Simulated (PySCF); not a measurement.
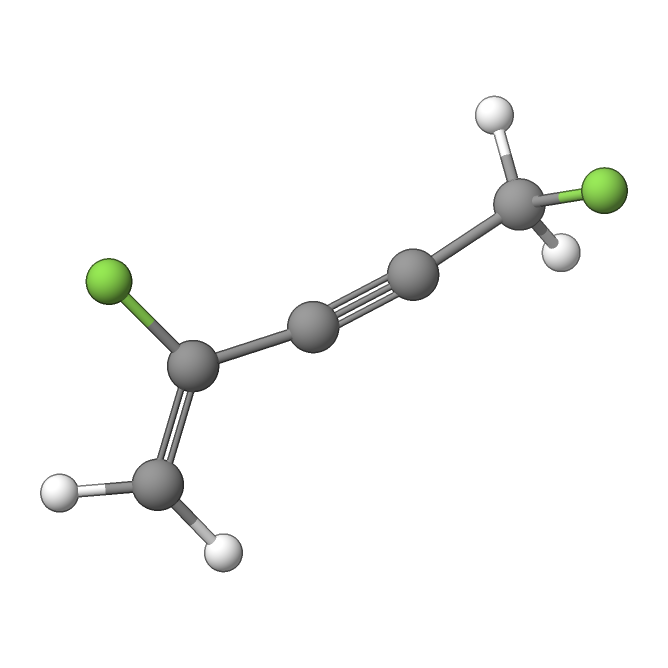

Ball-and-stick drawing of a structure. Multiple sticks mark multiple bonds (one Kekulé form). Colours: carbon grey, fluorine green, hydrogen white.

Geometry: a frame of a GFN2-xTB molecular-dynamics simulation, not a minimum.

Question: What is the molecular formula?

Answer: C5H4F2, 11 atoms: 5 carbon, 4 hydrogen and 2 fluorine.

Question: What is its SMILES?

Answer: C=C(F)C#CCF

Run time: the PBE0/pcSseg-1 NMR shielding run behind this (11 atoms in its input) took 28 s on one thread (processor not recorded).
